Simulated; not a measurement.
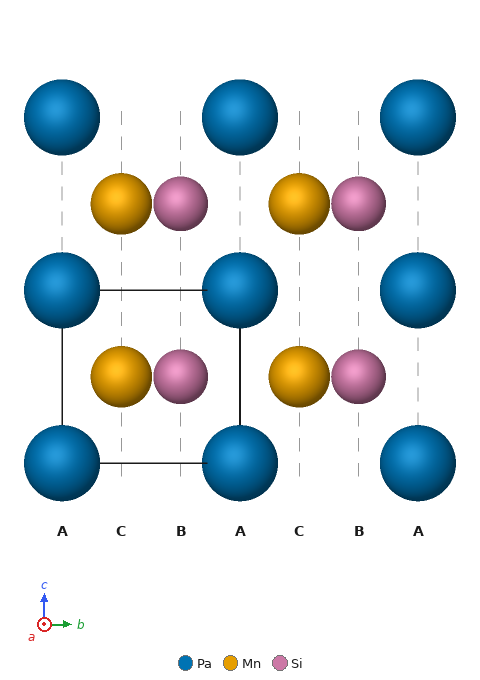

The picture looks along a close-packed row of the hexagonal mesh; c points upwards. The dashed lines mark the three columns A (0, 0), B (1/3, 2/3) and C (2/3, 1/3). The sequence starts with the first layer at or above the cell's origin.

System PaMnSi (space group P-6m2, No. 187); source of the atomic positions: the input geometry of an electronic-structure calculation (not necessarily at equilibrium); the starting structure was generated, so it need not be a known form of this composition.

**Read off the stacking sequence over one period.**

Pa(A) – Si(B)+Mn(C) (two layers in 3.45 Å).

Heights of the layers:

```tsv
layer	atoms (column)	height (Å)	to next (Å)
1	Pa(A)	0.00	1.73
2	Si(B)+Mn(C)	1.73	1.73
```

Timing: the LDA fixed-volume relaxation behind this (3 atoms in its input) was stopped at its time limit after 2.9 min of wall time on 4 threads (processor not recorded). The program was a development build.
